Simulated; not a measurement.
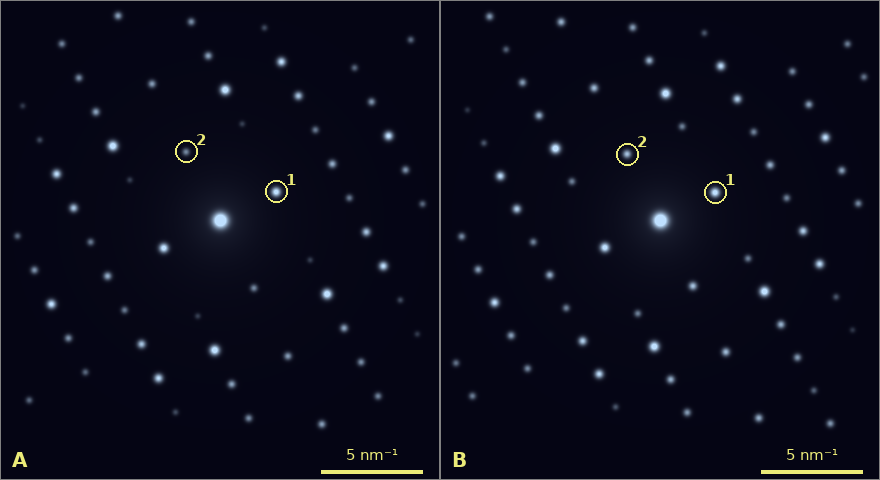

Kinematic electron diffraction patterns (200 kV, B = 0.5 Å², same scale) along [011] of the run's own cell, for the start and the end of one relaxation of Tl3O2 with the program, DFT PBE, scalar-relativistic, plane waves, PAW. k mesh 6×6×6. The start is a generated model structure, and the relaxation ends in the nearest stationary point of its symmetry, not necessarily the ground state. Spot 1 is 0 -1 1 and spot 2 is 2 0 0 in both.

Start structure:

```
CELL_PARAMETERS angstrom
3.20934 1.85291 5.84148
-3.20934 1.85291 5.84148
0.00000 -3.70582 5.84148
ATOMIC_POSITIONS crystal
Tl 0.05625 0.44375 0.75000
Tl 0.75000 0.05625 0.44375
Tl 0.44375 0.75000 0.05625
Tl 0.94375 0.55625 0.25000
Tl 0.25000 0.94375 0.55625
Tl 0.55625 0.25000 0.94375
O 0.85218 0.85218 0.85218
O 0.64782 0.64782 0.64782
O 0.14782 0.14782 0.14782
O 0.35218 0.35218 0.35218
```

Which pattern belongs to the start structure, and which to the relaxed one?

Answer. A is the start: its cell gives d(1) = 3.209 Å, d(2) = 2.649 Å and an angle of 90.0°. B is the relaxed structure, with d(1) = 3.272 Å (+1.9 %), d(2) = 2.732 Å (+3.1 %) and 90.0°.

Name reflections whose intensity changes strongly on relaxation.

Answer. 2 0 0 goes from 8 to 28 % of the strongest spot; 4 0 0 goes from 13 to 25 % of the strongest spot.

What did the relaxation do to the structure and the energy?

Answer. The volume changed by +22.4 % to 25.51 Å³ an atom; with the mean shift removed, the atoms moved by up to 1.01 Å relative to the cell; the space group stayed R-3c (No. 167); the free energy fell by 47 meV an atom. Relaxed cell: a = 7.848 Å, b = 7.848 Å, c = 7.848 Å, α = 49.27°, β = 49.27°, γ = 49.27°.

Time and hardware: the PBE cell relaxation behind this (10 atoms in its input) took 20 min (wall time) on one thread of Arm Neoverse V1, with a peak memory of 0.71 GiB. Launch command: `dft run input.yaml --threads 1 --pin off --max-ram 2560MiB --backend cpu --events-out ev --progress --plain --runs-dir out`. The host was shared with other jobs. The program was a development build.
